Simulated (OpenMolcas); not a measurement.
# CISD/ANO-L-VDZP (electric field -0.01 a.u., field axis y) run of AlCl3 (aluminium trichloride (monomer))

Aim: the energy change on altering one bond length of AlCl3 (aluminium trichloride (monomer)) at CISD/ANO-L-VDZP (electric field -0.01 a.u., field axis y), from 2 runs. 

The results are computed with OpenMolcas 26.06.

2 further runs of the same task are left out: 1 that didn't finish, 1 set aside as unsound or not needed.

## (1) Starting point

The species is AlCl3 (4 atoms), meant as a singlet with charge 0. SMILES: `[Cl][Al]([Cl])[Cl]`. The shape comes from GFN2-xTB, which is rough for such elements, and wasn't checked as a minimum.

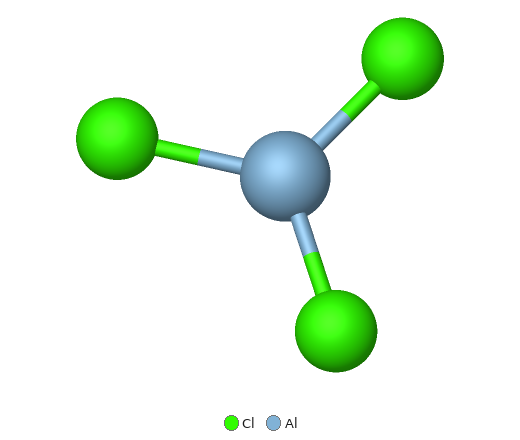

Viewed from a chosen angle; chlorine green, aluminium light blue.

## (2) The energy at CISD/ANO-L-VDZP (electric field -0.01 a.u., field axis y)

mol.input

```
>>> EXPORT MOLCAS_PRINT=2

&GATEWAY
  Coord
  4
  angstrom
  Cl      -1.119420      -0.106450       1.690130
  Al       0.000870       0.000010       0.000110
  Cl       1.690350      -1.111440      -0.170720
  Cl      -0.571800       1.217890      -1.519520
  Basis=ANO-L-VDZP
  Group=NoSym

&SEWARD

&FFPT
  Dipole
  Y 0.01

&SCF
  PrOrbitals=1 2

&MOTRA
  Frozen=20

&GUGA
  Electrons=24
  Spin=1
  Inactive=12
  Active=0
  CIAll=1

&CPF
  SDCI
```

Launch:

```console
$ export MOLCAS_MEM=1860
$ pymolcas mol.input > mol.log
```

The program printed:

```text
--- Start Module: gateway ---
[...]
--- Stop Module: gateway /rc=_RC_ALL_IS_WELL_ ---
[...]
      Basis functions           72
[...]
       Convergence after  10 Iterations
[...]
::    Total SCF energy                              -1620.6951294731
[...]
      Total spin, S                                     0.0000000000
[...]
      *** WARNING: Default frozen orbitals is overwritten by user input.
      *** Default values:  17
[...]
--- Start Module: guga ---
[...]
--- Stop Module: guga /rc=_RC_ALL_IS_WELL_ ---
--- Start Module: cpf ---
[...]
      Active orbitals                            0       0
[...]
      Spin quantum number                      0.0
[...]
     FINAL CI ENERGY         -1621.13064184
     FINAL CORRELATION ENERGY   -0.43551237  REFERENCE ENERGY   -1620.69512947
[...]
     REL. CI ENERGY          -1621.13064184
[...]
      Total electronic charge=   64.000000
      Total            charge=    0.000000
[...]
      Dipole Moment (debye):
      Origin of the operator (angstrom)=   -0.0001    0.0000   -0.0000
                   X=  1.9103E-01               Y= -1.1923E+00               Z=  1.3497E-01           Total=  1.2150E+00
      Quadrupole Moment (debye*angstrom):
[...]
--- Stop Module: cpf /rc=_RC_ALL_IS_WELL_ ---
[...]
```

Wall time 11 s (1 thread of Arm Neoverse V2, shared host); peak memory 0.42 GiB.

## (3) The distorted shape, same level

mol.inp

```
>>> EXPORT MOLCAS_PRINT=2

&GATEWAY
  Coord
  4
  angstrom
  Cl      -1.176688       0.015339       1.538165
  Al      -0.056398       0.121799      -0.151855
  Cl       1.633082      -0.989651      -0.322685
  Cl      -0.571800       1.217890      -1.519520
  Basis=ANO-L-VDZP
  Group=NoSym

&SEWARD

&FFPT
  Dipole
  Y 0.01

&SCF
  PrOrbitals=1 2

&MOTRA
  Frozen=20

&GUGA
  Electrons=24
  Spin=1
  Inactive=12
  Active=0
  CIAll=1

&CPF
  SDCI
```

Launch:

```console
$ export MOLCAS_MEM=1860
$ pymolcas mol.inp > mol.log
```

The program printed:

```text
--- Start Module: gateway ---
[...]
--- Stop Module: gateway /rc=_RC_ALL_IS_WELL_ ---
[...]
      Basis functions           72
[...]
       Convergence after  10 Iterations
[...]
::    Total SCF energy                              -1620.6579426768
[...]
      Total spin, S                                     0.0000000000
[...]
      *** WARNING: Default frozen orbitals is overwritten by user input.
      *** Default values:  17
[...]
--- Start Module: guga ---
[...]
--- Stop Module: guga /rc=_RC_ALL_IS_WELL_ ---
--- Start Module: cpf ---
[...]
      Active orbitals                            0       0
[...]
      Spin quantum number                      0.0
[...]
     FINAL CI ENERGY         -1621.09297496
     FINAL CORRELATION ENERGY   -0.43503228  REFERENCE ENERGY   -1620.65794268
[...]
     REL. CI ENERGY          -1621.09297496
[...]
      Total electronic charge=   64.000000
      Total            charge=    0.000000
[...]
      Dipole Moment (debye):
      Origin of the operator (angstrom)=   -0.0421    0.0895   -0.1117
                   X= -9.6765E-02               Y= -5.5974E-01               Z= -6.3109E-01           Total=  8.4908E-01
      Quadrupole Moment (debye*angstrom):
[...]
--- Stop Module: cpf /rc=_RC_ALL_IS_WELL_ ---
[...]
```

Wall time 12 s (1 thread of Arm Neoverse V2, shared host); peak memory 0.42 GiB.

## (4) Summary of results

Level: CISD/ANO-L-VDZP (electric field -0.01 a.u., field axis y), 20 core orbitals frozen.

| quantity | value |
| --- | --- |
| first shape: total energy | -1621.13064 Eh |
| first shape: dipole moment (mean-field density) | 1.19 D |
| first shape: HOMO–LUMO gap (Hartree–Fock orbitals) | 13.86 eV |
| first shape: correlation energy (20 core orbitals frozen) | -435.5 mEh |
| distorted shape: total energy | -1621.09297 Eh |
| distorted shape: dipole moment (mean-field density) | 0.85 D |
| distorted shape: HOMO–LUMO gap (Hartree–Fock orbitals) | 13.86 eV |
| distorted shape: correlation energy (20 core orbitals frozen) | -435.0 mEh |
| energy change with the Al2–Cl4 bond shortened from 2.030 to 1.827 Å | 1.025 eV |

What this shows: With the Al2–Cl4 bond shortened from 2.030 to 1.827 Å the energy rises by 1.02 eV (99 kJ/mol). The first shape isn't relaxed at this level, so the change isn't measured from a minimum. Mulliken charges (first shape) of the mean-field density run from -0.29 on Cl4 to +0.73 on Al2. Mulliken charges (distorted shape) of the mean-field density run from -0.25 on Cl1 to +0.66 on Al2.
